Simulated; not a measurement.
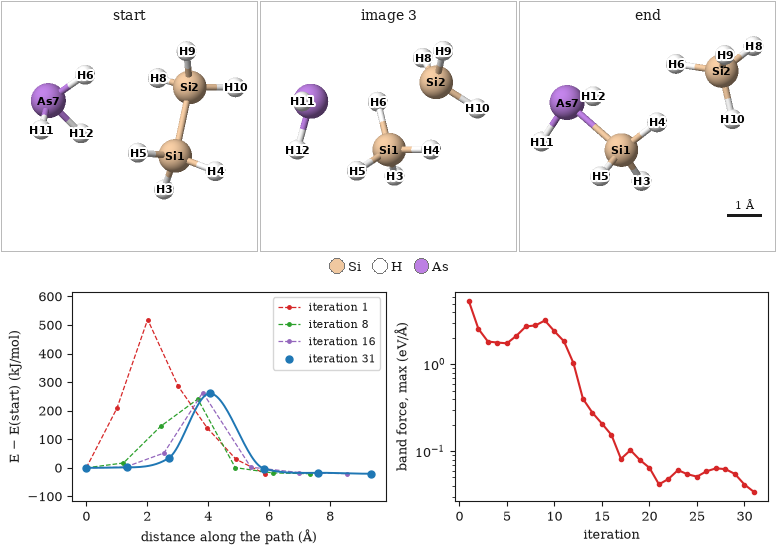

NEB run on Si2AsH9, made up of Si2H6 and AsH₃. Images are numbered from 0 (start) to 6 (end). The plot follows the band through its iterations. The picture is a ball-and-stick view, seen from a free direction.

The calculation used RKS PBE0-D4/def2-SVP. Set-up: 5 movable images; climbing image; force threshold 0.05 eV/Å; iteration limit 60; starting path through a guess of the saddle point.

**Did the band converge, and can the barrier be trusted?**

The result is final at these settings. The band converged in 31 iterations. The largest component of the band force went from 5.3 to 0.034 eV/Å. The climbing image converged on the top of the path. Its vibrational analysis gives one imaginary mode (1275i cm⁻¹), as a transition state must have. The first iteration put the highest image at 519.3 kJ/mol. The highest point, image 3, lies 260.5 kJ/mol above the start and 281.0 kJ/mol above the end; the end is at −20.5 kJ/mol relative to the start.

Limits of the set-up: the start holds two separate molecules, 2.9 Å apart at their closest, whose relative position is a soft coordinate.

Wall times: PBE0-D4/def2-SVP vibrational analysis, 2.5 min; PBE0-D4/def2-SVP path search (12 atoms), 7 min. They ran on 2 threads of Arm Neoverse V1. The times give a sense of scale, and aren't a controlled comparison. The hosts were shared, so the times are rough. The program was a development build.
